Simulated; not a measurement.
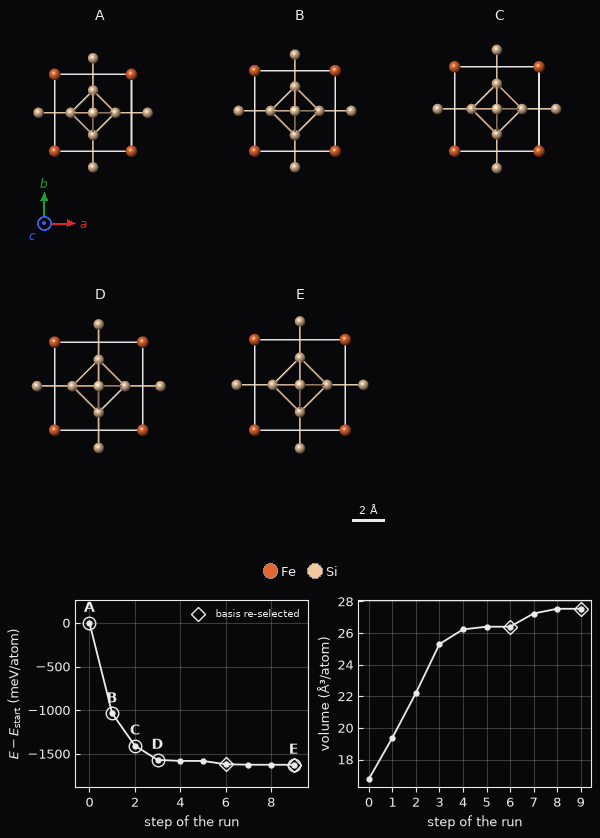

Frames of a relaxation of crystalline FeSi₆ (a generated structure, set up in Pm-3m) (coarse preliminary run), marked on the history of the run. The picture is a ball-and-stick view of the cell of the calculation, seen along the c axis.

Method: DFT PBE, scalar-relativistic, plane waves, PAW. Set-up: plane-wave cutoff 420 eV; k-point mesh 4 × 4 × 4; occupations gaussian; smearing width 0.1 eV; collinear spin; cell and atoms relaxed; force threshold 0.04 eV/Å; at most 70 steps.

Describe the path.

The largest moves relative to the cell, 0.058 Å, are those of Si atoms. Fe stays in place. The volume changes by +64.2 %, with a = b = c 4.897 → 5.777 Å (+18.0 %). Some distances before and after: Si–Si 2.840 → 3.466 Å, Si–Si 2.008 → 2.451 Å, Si–Si 2.057 → 2.311 Å. The space group stays Pm-3m (No. 221). The energy falls by 1625 meV per atom in 7 accepted moves (9 points after the start). Largest force component: 11 eV/Å at the start, 0.0005 eV/Å at the end. Pressure: 67.60 GPa at the start and 0.00 GPa at the end. The SCF was repeated twice at an unchanged geometry on a basis and grid sized afresh for the cell, which shifted the energy by 37.4 meV per atom at most. The run took 68 s on 1 thread of Arm Neoverse V2, on a shared host, peak memory 0.48 GiB. Energy changes below include the shifts from bases selected anew. From step 0 to 1: Si atoms move most (0.06 Å), volume +15.6 %, energy −1037 meV per atom. From step 1 to 2: volume +14.6 %, energy −369 meV per atom. From step 2 to 3: volume +13.9 %, energy −163 meV per atom. From step 3 to 9: volume +8.8 %, energy −56.2 meV per atom.

```tsv
step	E − E(0), meV/atom	largest force component, eV/Å	pressure, GPa	volume, Å³/atom	note
0	0.00	10.9638	67.60	16.771	
1	-1036.77	1.7987	29.92	19.385	
2	-1405.62	1.4676	14.74	22.215	
3	-1568.96	0.5698	3.09	25.306	
4	-1580.64	0.1935	0.49	26.234	
5	-1581.22	0.0079	-0.01	26.404	
6	-1618.59	0.0168	1.92	26.404	same geometry, new basis
7	-1624.57	0.0060	0.46	27.239	
8	-1624.95	0.0007	0.00	27.538	
9	-1625.11	0.0005	0.00	27.538	same geometry, new basis
```
